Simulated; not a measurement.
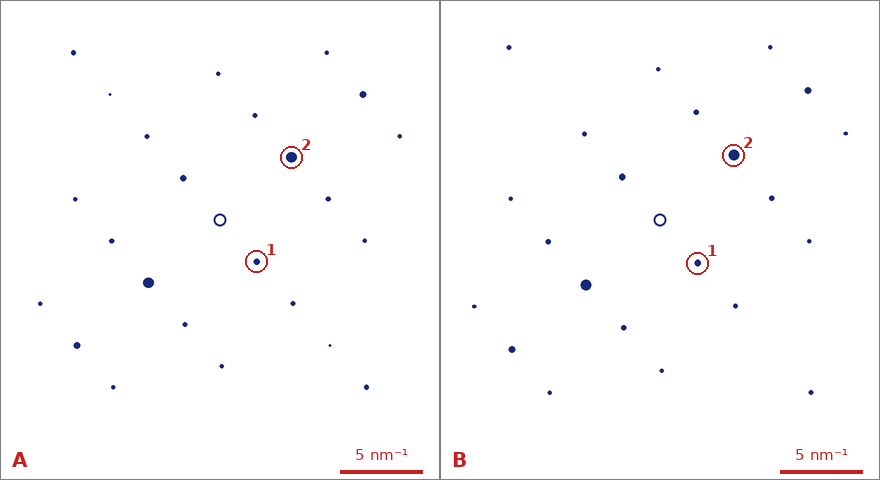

Kinematic electron diffraction patterns (200 kV, B = 0.5 Å², same scale) along [110] of the run's own cell, for the start and the end of one relaxation of Ga3B2 with DFT PBE, scalar-relativistic, plane waves, PAW. k mesh 12×12×12. The start is a generated model structure, and the relaxation ends in the nearest stationary point of its symmetry, not necessarily the ground state. Spot 1 is 0 0 -1 and spot 2 is -1 1 0 in both.

Start structure:

```yaml
crystal:
  lattice:
    - [1.65740, 0.95690, 7.05328]
    - [-1.65740, 0.95690, 7.05328]
    - [0.00000, -1.91380, 7.05328]
  atoms:
    - { symbol: Ga, position: [0.00000, 0.00000, 0.00000] }
    - { symbol: Ga, position: [0.21817, 0.21817, 0.21817] }
    - { symbol: Ga, position: [0.78183, 0.78183, 0.78183] }
    - { symbol: B, position: [0.39563, 0.39563, 0.39563] }
    - { symbol: B, position: [0.60437, 0.60437, 0.60437] }
```

Q: Which pattern belongs to the start structure, and which to the relaxed one?

A: B is the start: its cell gives d(1) = 2.845 Å, d(2) = 1.657 Å and an angle of 90.0°. A is the relaxed structure, with d(1) = 2.933 Å (+3.1 %), d(2) = 1.711 Å (+3.3 %) and 90.0°.

Q: What did the relaxation do to the structure and the energy?

A: The volume changed by +2.1 % to 13.71 Å³ an atom; with the mean shift removed, the atoms moved by up to 0.08 Å relative to the cell; the space group stayed R-3m (No. 166); the free energy fell by 8.7 meV an atom. Relaxed cell: a = 7.038 Å, b = 7.038 Å, c = 7.038 Å, α = 28.15°, β = 28.15°, γ = 28.15°.

The PBE cell relaxation behind this (5 atoms in its input) took 6 min of wall time on one thread of Intel Xeon Platinum 8259CL (Skylake/Cascade Lake), with a peak memory of 0.62 GiB. Launch command: `dft run input.yaml --threads 1 --pin off --max-ram 2560MiB --backend cpu --events-out ev --progress --plain --runs-dir out`. The host was shared with other jobs. The program was a development build.
